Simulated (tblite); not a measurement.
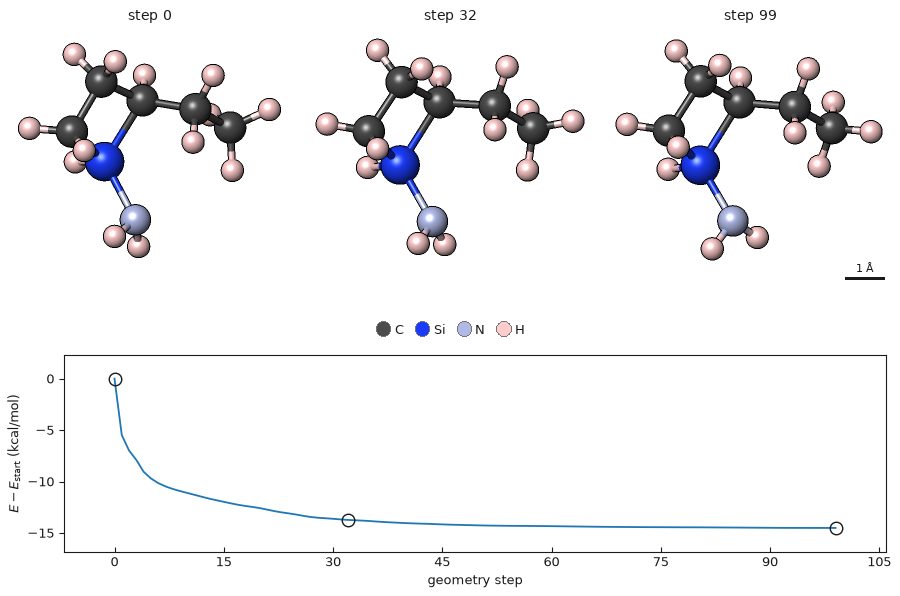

Frames of a relaxation of C₅H₁₃NSi, marked on the history of the run. Style: ball-and-stick. Shown at a tilt.

These are results of GFN2-xTB geometry optimisation, gas phase in tblite, not measurements. 

Q: What happens along the run?

A: An H atom moves most after the best rigid fit: 0.68 Å. Largest moves by element: H 0.68 Å, Si 0.15 Å, C 0.11 Å, N 0.08 Å. Among the contacts that change: H–N 1.055 → 1.008 Å, C–H 1.138 → 1.092 Å, C–Si 1.872 → 1.916 Å, C–Si 1.864 → 1.903 Å. Among the angles between lasting bonds that change: Si–N–H 108.9° → 117.7°, H–C–H 115.1° → 107.5°, Si–C–H 112.1° → 118.2°. Among other motions, torsion angles change about C–C by about 40°, N–Si by about 35°. After 99 geometry steps the energy has fallen by 14.5 kcal/mol. From step 0 to 32: an H atom moves most (0.48 Å), energy −13.7 kcal/mol. From step 32 to 99: an H atom moves most (0.43 Å), energy −0.78 kcal/mol.

```
step  E − E(0), kcal/mol
   0                0.00
   1               -5.49
   2               -6.99
   3               -7.91
   4               -9.05
   5               -9.70
   6              -10.15
   7              -10.47
   8              -10.73
   9              -10.93
  10              -11.11
  15              -11.97
  19              -12.48
  24              -13.11
  29              -13.57
  33              -13.77
  38              -13.98
  43              -14.11
  47              -14.21
  52              -14.29
  57              -14.32
  62              -14.36
  66              -14.40
  71              -14.43
  76              -14.44
  80              -14.45
  85              -14.47
  90              -14.50
  94              -14.51
  99              -14.51
```

Time and hardware: the GFN2-xTB geometry optimisation behind this (20 atoms in its input) took 2.1 s of wall time on one thread of Intel Xeon at 2.5 GHz, with a peak memory of 0.18 GiB. The host was shared, so the time is rough.
